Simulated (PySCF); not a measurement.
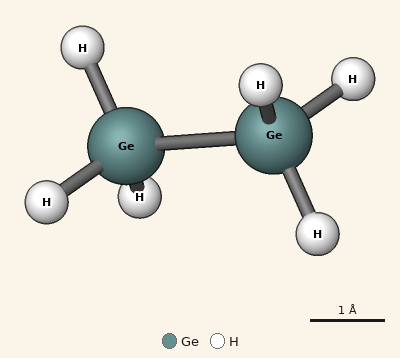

Starting structure of Ge2H6. Style: ball-and-stick. Shown at a tilt.

The start comes from GFN2-xTB.

Theory: PBE0-D3(BJ)/def2-SVP geometry optimisation, gas phase in PySCF.

```xyz
8

Ge   -1.1742    0.1163   -0.0213
Ge    1.1779   -0.1121    0.0146
H    -1.8410   -0.8029   -0.9984
H    -1.6302    1.4943   -0.3913
H    -1.8141   -0.1729    1.3017
H     1.6263   -1.4934    0.3814
H     1.8460    0.8010    0.9965
H     1.8184    0.1791   -1.3078
```

### Where does the relaxation end?

After 3 geometry steps the energy has fallen by 3.68 kcal/mol. The largest force component goes from 0.82 to 0.015 eV/Å. The largest move after the best rigid fit is that of H4, 0.073 Å. By element the largest moves are H 0.073 Å, Ge 0.029 Å. Among the contacts that change: Ge1–Ge2 2.363 → 2.420 Å, Ge1–H3 1.498 → 1.540 Å. Bond angles that change, for instance: H4–Ge1–H5 105.4° → 108.5°, H3–Ge1–H4 105.5° → 108.6°, Ge2–Ge1–H3 113.2° → 110.4°. The run took roughly 11 core-seconds on a shared host.

Step by step:

```csv
step,"E − E(0), kcal/mol","largest force component, eV/Å"
0,0.00,0.8151
1,-3.36,0.2584
2,-3.68,0.0345
3,-3.68,0.0154
```

Final geometry:

```xyz
8

Ge   -1.2030    0.1189   -0.0211
Ge    1.2053   -0.1162    0.0149
H    -1.8206   -0.8514   -1.0449
H    -1.5966    1.5561   -0.4090
H    -1.7927   -0.1927    1.3669
H     1.5975   -1.5549    0.3988
H     1.8234    0.8506    1.0417
H     1.7957    0.1989   -1.3720
```

The end point in the same view:

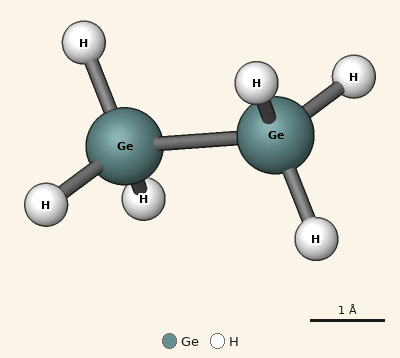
